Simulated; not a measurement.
BHClF3: geometry relaxation

The run: geometry relaxation of BHClF3. Method and program: RKS PBE/def2-SVP.

The input holds or restrains some coordinates. It belongs to a series of runs on one base structure; here: pulled along the bonds that form and break, towards end B. Figures and captions count atoms from 1; the log counts them from 0 in places.

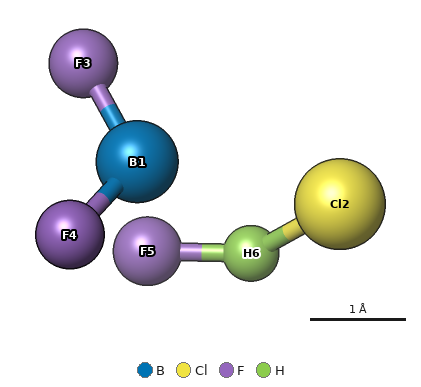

Fig. 1: The starting structure (ball-and-stick view, seen at a tilt; atoms are numbered from 1 in the order of the input). Bond lengths as drawn: B–F 1.32 Å, Cl–H 1.36 Å and F–H 1.09 Å.

Input:
```yaml
crystal:
  periodic: [false, false, false]
  atoms:
    - { symbol: B, position_ang: [0.0, 0.0, 0.0] }
    - { symbol: Cl, position_ang: [0.0, 0.0, 2.21] }
    - { symbol: F, position_ang: [1.1431, 0.0, -0.66] }
    - { symbol: F, position_ang: [-1.1431, 0.0, -0.66] }
    - { symbol: F, position_ang: [0.0677, -1.5359, 0.5108] }
    - { symbol: H, position_ang: [0.0526, -1.1933, 1.5499] }
basis:
  gaussian: { orbitals: def2-SVP }
hamiltonian:
  xc: pbe
relax:
  f_tol: 0.15
  max_steps: 25
  restrain:
    - { distance: [0, 4], at: 1.32, k: 30.0 }
    - { distance: [5, 1], at: 1.37, k: 30.0 }
    - { distance: [0, 1], at: 3.06, k: 30.0 }
    - { distance: [5, 4], at: 2.12, k: 30.0 }
output:
  orbitals: {}
```

Run on 1 thread of Intel Xeon (Sapphire Rapids), 64 GiB of memory available, shared host.

Launch command:
```bash
dft run input.yaml --threads 1 --pin off --max-ram 2048MiB --backend cpu --events-out ev --progress --plain --runs-dir out
```

Output:
```
The last accepted step is kept in [file] (removed where the run ends without a failure and the disk answers)
Engine: dft, x86_64-unknown-linux-gnu
Functional definition: PBE
  parameter kappa = 0.804
  parameter beta = 0.06672455060314922
  exchange = pbe_x(kappa = kappa, mu = beta*pi^2/3)
  correlation = pbe_c(beta = beta)
851 factors; their error is unknown
mean field evaluation 1: about -21341.0236 eV, gradient 4.4e1 eV
mean field evaluation 2: about -21332.3121 eV, gradient 8.7e1 eV
mean field evaluation 4: about -21343.8692 eV, gradient 1.8e0 eV
mean field evaluation 8: about -21343.8780 eV, gradient 8.2e-2 eV
mean field evaluation 16: about -21343.8310 eV, gradient 6.8e-5 eV
mean field -21343.83096388 eV, -784.3713205545 hartree, gradient 6.8e-5 eV, S^2 0.000000; 0 other end points of the search recorded, 0 dependent functions left out
the calculation of the forces begins
reference -21343.83098951 eV, -784.3713214963 hartree; 25, 25 occupied and 54, 54 virtual orbitals, 851 factors
relax step   1: F+E_penalty+E_count = -21343.83096388 eV  Δ(F+E_penalty+E_count) = +0.000e0 eV  max|allowed force component| = 4.690e0 eV/Å  E_restraint = 27.97133436 eV  max|allowed force component, restraints' pulls added| = 3.452e1 eV/Å  Δτ_max = 0.0000 Å  (24 SCF iters, accepted)
  distance B 0 - F 4 = 1.6200 Å
  distance H 5 - Cl 1 = 1.3647 Å
  distance B 0 - Cl 1 = 2.2100 Å
  distance H 5 - F 4 = 1.0942 Å
these checks for a lower state are left out or cut short: starts, cluster_reference, orbital_swaps, neighbouring_geometries, increment
851 factors; their error is unknown
mean field -21344.63583758 eV, -784.4008991173 hartree, gradient 7.9e-6 eV, S^2 0.000000; 0 other end points of the search recorded, 0 dependent functions left out
the calculation of the forces begins
reference -21344.63586442 eV, -784.4009001036 hartree; 25, 25 occupied and 54, 54 virtual orbitals, 851 factors
relax step   2: F+E_penalty+E_count = -21344.63583758 eV  Δ(F+E_penalty+E_count) = -8.049e-1 eV  max|allowed force component| = 5.049e0 eV/Å  E_restraint = 13.12312991 eV  max|allowed force component, restraints' pulls added| = 2.291e1 eV/Å  Δτ_max = 0.1968 Å  (31 SCF iters, accepted)
  distance B 0 - F 4 = 1.5292 Å
  distance H 5 - Cl 1 = 1.3924 Å
  distance B 0 - Cl 1 = 2.5229 Å
  distance H 5 - F 4 = 1.3837 Å
these checks for a lower state are left out or cut short: starts, cluster_reference, orbital_swaps, neighbouring_geometries, increment
851 factors; their error is unknown
mean field -21345.45000768 eV, -784.4308193165 hartree, gradient 7.4e-5 eV, S^2 0.000000; 0 other end points of the search recorded, 0 dependent functions left out
the calculation of the forces begins
reference -21345.45003505 eV, -784.4308203225 hartree; 25, 25 occupied and 54, 54 virtual orbitals, 851 factors
relax step   3: F+E_penalty+E_count = -21345.45000768 eV  Δ(F+E_penalty+E_count) = -8.142e-1 eV  max|allowed force component| = 3.809e0 eV/Å  E_restraint = 3.03278435 eV  max|allowed force component, restraints' pulls added| = 1.124e1 eV/Å  Δτ_max = 0.1945 Å  (28 SCF iters, accepted)
  distance B 0 - F 4 = 1.3817 Å
  distance H 5 - Cl 1 = 1.3526 Å
  distance B 0 - Cl 1 = 2.8189 Å
  distance H 5 - F 4 = 1.7459 Å
these checks for a lower state are left out or cut short: starts, cluster_reference, orbital_swaps, neighbouring_geometries, increment
851 factors; their error is unknown
mean field evaluation 32: about -21346.0161 eV, gradient 9.6e-1 eV
mean field -21345.97539242 eV, -784.4501268497 hartree, gradient 5.0e-5 eV, S^2 0.000000; 0 other end points of the search recorded, 0 dependent functions left out
the calculation of the forces begins
reference -21345.97542025 eV, -784.4501278723 hartree; 25, 25 occupied and 54, 54 virtual orbitals, 851 factors
relax step   4: F+E_penalty+E_count = -21345.97539242 eV  Δ(F+E_penalty+E_count) = -5.254e-1 eV  max|allowed force component| = 1.628e0 eV/Å  E_restraint = 0.11843160 eV  max|allowed force component, restraints' pulls added| = 2.542e0 eV/Å  Δτ_max = 0.1948 Å  (28 SCF iters, accepted)
  distance B 0 - F 4 = 1.3062 Å
  distance H 5 - Cl 1 = 1.3273 Å
  distance B 0 - Cl 1 = 3.0451 Å
  distance H 5 - F 4 = 2.0448 Å
these checks for a lower state are left out or cut short: starts, cluster_reference, orbital_swaps, neighbouring_geometries, increment
851 factors; their error is unknown
mean field -21346.08342237 eV, -784.4540968771 hartree, gradient 3.9e-5 eV, S^2 0.000000; 0 other end points of the search recorded, 0 dependent functions left out
the calculation of the forces begins
reference -21346.08345067 eV, -784.4540979173 hartree; 25, 25 occupied and 54, 54 virtual orbitals, 851 factors
relax step   5: F+E_penalty+E_count = -21346.08342237 eV  Δ(F+E_penalty+E_count) = -1.080e-1 eV  max|allowed force component| = 1.201e0 eV/Å  E_restraint = 0.01073543 eV  max|allowed force component, restraints' pulls added| = 5.954e-1 eV/Å  Δτ_max = 0.2000 Å  (30 SCF iters, accepted)
  distance B 0 - F 4 = 1.3280 Å
  distance H 5 - Cl 1 = 1.3466 Å
  distance B 0 - Cl 1 = 3.0573 Å
  distance H 5 - F 4 = 2.1101 Å
these checks for a lower state are left out or cut short: starts, cluster_reference, orbital_swaps, neighbouring_geometries, increment
851 factors; their error is unknown
mean field -21346.10576175 eV, -784.4549178341 hartree, gradient 9.5e-6 eV, S^2 0.000000; 0 other end points of the search recorded, 0 dependent functions left out
the calculation of the forces begins
reference -21346.10579018 eV, -784.4549188791 hartree; 25, 25 occupied and 54, 54 virtual orbitals, 851 factors
relax step   6: F+E_penalty+E_count = -21346.10576175 eV  Δ(F+E_penalty+E_count) = -2.234e-2 eV  max|allowed force component| = 1.084e0 eV/Å  E_restraint = 0.01281437 eV  max|allowed force component, restraints' pulls added| = 3.790e-1 eV/Å  Δτ_max = 0.1198 Å  (28 SCF iters, accepted)
  distance B 0 - F 4 = 1.3266 Å
  distance H 5 - Cl 1 = 1.3421 Å
  distance B 0 - Cl 1 = 3.0590 Å
  distance H 5 - F 4 = 2.1144 Å
these checks for a lower state are left out or cut short: starts, cluster_reference, orbital_swaps, neighbouring_geometries, increment
851 factors; their error is unknown
mean field -21346.12447644 eV, -784.4556055864 hartree, gradient 2.4e-5 eV, S^2 0.000000; 0 other end points of the search recorded, 0 dependent functions left out
the calculation of the forces begins
reference -21346.12450470 eV, -784.4556066248 hartree; 25, 25 occupied and 54, 54 virtual orbitals, 851 factors
relax step   7: F+E_penalty+E_count = -21346.12447644 eV  Δ(F+E_penalty+E_count) = -1.871e-2 eV  max|allowed force component| = 9.418e-1 eV/Å  E_restraint = 0.01735460 eV  max|allowed force component, restraints' pulls added| = 2.440e-2 eV/Å  Δτ_max = 0.1103 Å  (26 SCF iters, accepted)
  distance B 0 - F 4 = 1.3295 Å
  distance H 5 - Cl 1 = 1.3375 Å
  distance B 0 - Cl 1 = 3.0594 Å
  distance H 5 - F 4 = 2.1226 Å
851 factors; their error is unknown
mean field evaluation 64: about -21346.1689 eV, gradient 1.1e-1 eV
```

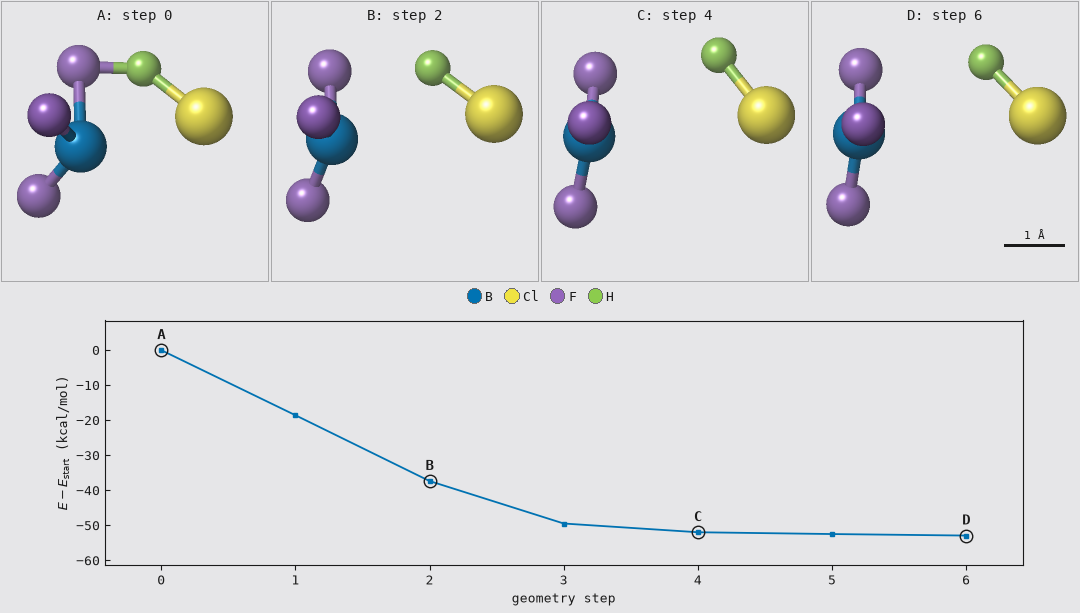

Fig. 2: Frames of the restrained relaxation (ball-and-stick view, seen at a tilt) above the curves, on which the letters mark them (the first geometry is step 0 here and step 1 in the log).

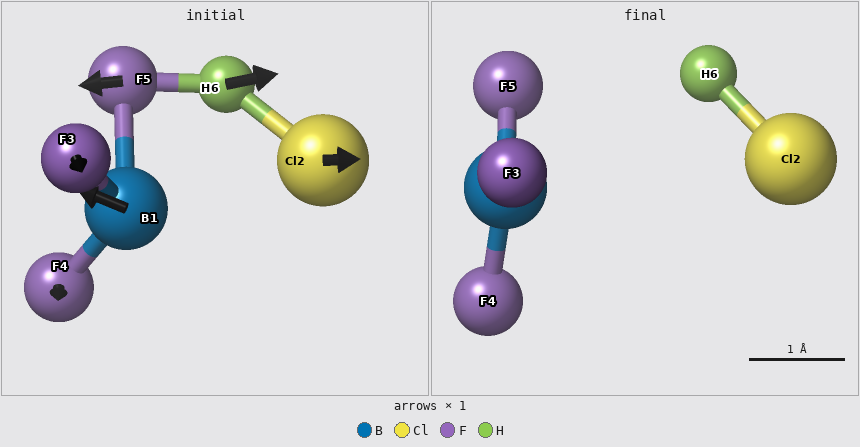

Fig. 3: Before (left) and after (right) the restrained relaxation, at one scale (ball-and-stick view, seen at a tilt). The black arrows give the displacements, at true length. After 6 geometry steps the energy has fallen by 52.9 kcal/mol. Largest force component: 4.7 eV/Å at the start, 0.94 eV/Å at the end. B1 moves most after the best rigid fit: 0.59 Å. Largest moves by element: B 0.59 Å, H 0.57 Å, F 0.47 Å, Cl 0.40 Å. Among the contacts that change: F5–H6 1.094 → 2.123 Å, B1–F5 1.620 → 1.329 Å, Cl2–H6 1.365 → 1.337 Å. Among the angles that change: F3–B1–F5 97.0° → 119.5°, F4–B1–F5 101.2° → 119.5°. (Atoms are counted from 1 in the order of the input.)

```
mean field -21346.12447644 eV, -784.4556055864 hartree, gradient 2.4e-5 eV, S^2 0.000000; 1 other end points of the search recorded, 0 dependent functions left out
the calculation of the forces begins
reference -21346.12450470 eV, -784.4556066248 hartree; 25, 25 occupied and 54, 54 virtual orbitals, 851 factors
Total energy: -21346.12450470 eV, -784.4556066248 hartree
Atom 0 at     0.003800    -0.409860    -0.421178 Å, force    -0.011703     0.265400    -0.095551 eV/Å
Atom 1 at     0.009485     0.106128     2.594345 Å, force     0.064270    -0.927055    -0.348870 eV/Å
Atom 2 at     1.150681     0.200619    -0.658231 Å, force     0.024403     0.014681    -0.022603 eV/Å
Atom 3 at    -1.145070     0.163956    -0.730514 Å, force    -0.016869     0.014305    -0.009855 eV/Å
Atom 4 at     0.008413    -1.651476     0.054148 Å, force     0.008721    -0.309098     0.034368 eV/Å
Atom 5 at     0.092991    -1.138568     2.112130 Å, force    -0.068821     0.941766     0.442511 eV/Å
Dipole moment:     0.017228    -0.226589    -0.009972 e Å
```

Trajectory as extended XYZ (Å, eV, eV/Å), 7 frames, from step=1 to step=7:
```
6
Properties=species:S:1:pos:R:3:forces:R:3 step=1 energy=-21343.83096
B     0.0000    0.0000    0.0000    0.1882  -4.0867   0.1981
Cl    0.0000    0.0000    2.2100   -0.1920   4.6896   1.8562
F     1.1431    0.0000   -0.6600    0.6298   1.9507   0.1327
F    -1.1431    0.0000   -0.6600   -0.5275   1.5757   0.3844
F     0.0677   -1.5359    0.5108   -0.1776  -2.1890  -2.4598
H     0.0526   -1.1933    1.5499    0.0790  -1.9403  -0.1116
6
Properties=species:S:1:pos:R:3:forces:R:3 step=2 energy=-21344.63584
B     0.0032   -0.0961   -0.1152    0.2090  -5.0488   0.0436
Cl   -0.0011    0.0304    2.4045   -0.0098   0.4847  -0.3043
F     1.1665    0.0252   -0.6895    0.8377   2.1507  -0.1643
F    -1.1639    0.0200   -0.6854   -0.7035   1.7492   0.0953
F     0.0646   -1.5500    0.3546   -0.3173   0.4967   0.2016
H     0.0509   -1.1587    1.6818   -0.0160   0.1676   0.1281
6
Properties=species:S:1:pos:R:3:forces:R:3 step=3 energy=-21345.45001
B     0.0074   -0.2337   -0.2526    0.1242  -3.8093  -0.5808
Cl   -0.0017    0.0492    2.5521    0.0371  -0.6602  -0.5440
F     1.1891    0.0653   -0.7015    0.7730   2.1651  -0.3135
F    -1.1831    0.0531   -0.6929   -0.5951   1.7539  -0.0809
F     0.0581   -1.5461    0.1766   -0.2975  -0.2548   0.8953
H     0.0505   -1.1170    1.8690   -0.0416   0.8052   0.6238
6
Properties=species:S:1:pos:R:3:forces:R:3 step=4 energy=-21345.97539
B     0.0095   -0.3663   -0.3954    0.2332   0.5746  -0.8658
Cl   -0.0031    0.0842    2.6162    0.0347  -0.6322  -0.3271
F     1.2169    0.1403   -0.6939   -1.1847   0.5672   0.0041
F    -1.2054    0.1163   -0.6807    1.0670   0.4616   0.0312
F     0.0483   -1.5906    0.0581   -0.1165  -1.6277   0.7226
H     0.0542   -1.1132    2.0463   -0.0337   0.6566   0.4349
6
Properties=species:S:1:pos:R:3:forces:R:3 step=5 energy=-21346.08342
B    -0.0038   -0.3666   -0.4354   -0.0167  -0.1667  -0.1104
Cl   -0.0489    0.0710    2.5901    0.2220  -1.0808  -0.2745
F     1.1720    0.1660   -0.7157   -0.1482   0.3455  -0.0823
F    -1.1587    0.1686   -0.7938    0.2300   0.2307  -0.0149
F    -0.0113   -1.5734    0.1188   -0.0620  -0.5297   0.0605
H     0.1710   -1.1948    2.1866   -0.2251   1.2009   0.4216
6
Properties=species:S:1:pos:R:3:forces:R:3 step=6 energy=-21346.10576
B    -0.0202   -0.3896   -0.4320    0.0499   0.1282  -0.0370
Cl    0.0222    0.0905    2.5888    0.1096  -1.0134  -0.3034
F     1.1502    0.1977   -0.6023   -0.0797   0.2023  -0.1270
F    -1.1552    0.1510   -0.8396    0.1189   0.1262  -0.0154
F    -0.0384   -1.6097    0.0888   -0.0731  -0.5271   0.0492
H     0.1617   -1.1691    2.1470   -0.1256   1.0838   0.4336
6
Properties=species:S:1:pos:R:3:forces:R:3 step=7 energy=-21346.12448
B     0.0038   -0.4099   -0.4212   -0.0117   0.2654  -0.0956
Cl    0.0095    0.1061    2.5943    0.0643  -0.9271  -0.3489
F     1.1507    0.2006   -0.6582    0.0244   0.0147  -0.0226
F    -1.1451    0.1640   -0.7305   -0.0169   0.0143  -0.0099
F     0.0084   -1.6515    0.0541    0.0087  -0.3091   0.0344
H     0.0930   -1.1386    2.1121   -0.0688   0.9418   0.4425
```

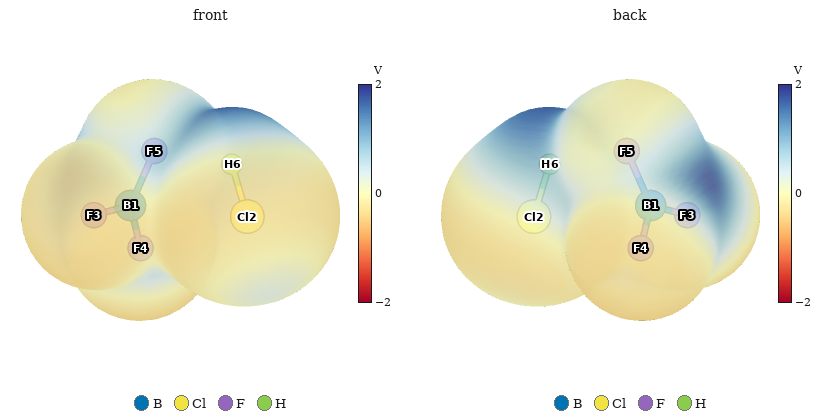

Fig. 4: The electrostatic potential painted on the density surface at 0.001 e/bohr³, seen at a tilt and from behind; red is negative and blue positive.

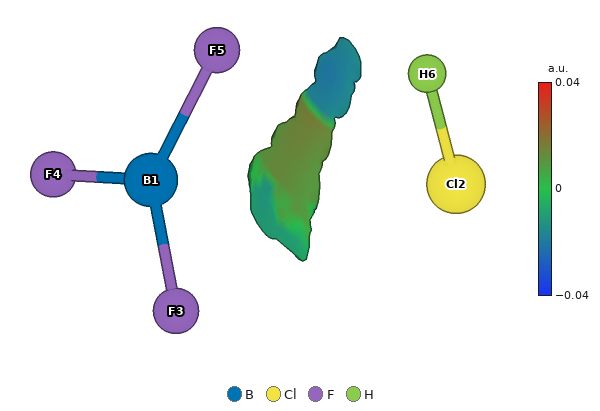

Fig. 5: Non-covalent interaction (NCI) plot: the surface where the reduced density gradient is 0.5, for densities under 0.05 a.u., coloured by sign(λ₂)ρ; seen at a tilt.

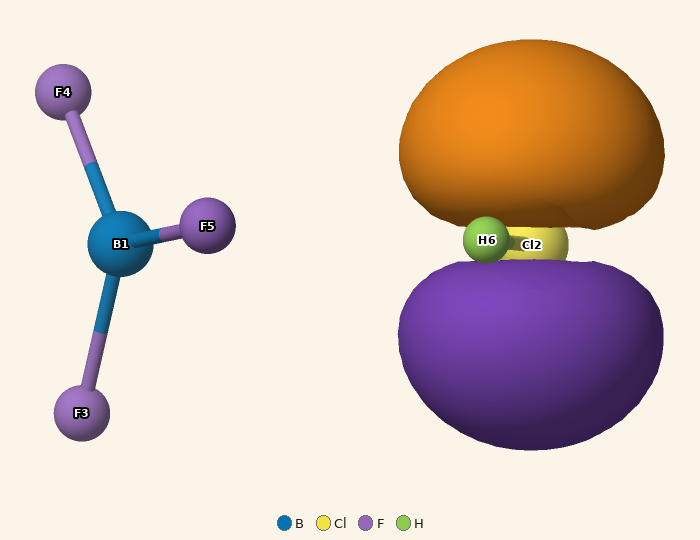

Fig. 6: One frontier orbital at ±0.2 Å⁻³ᐟ² (orange and purple are the two phases), seen from the side. The HOMO, at −7.84 eV.

Summary:

| quantity | value |
| --- | --- |
| outcome | converged under the restraints of the input |
| total energy | −21346.1245 eV |
| mean-field energy | −21346.1245 eV |
| largest force (length of the vector) at the end, held atoms and coordinates included | 1.043 eV/Å |
| wall time | 11 s |
| peak memory | 0.16 GiB |
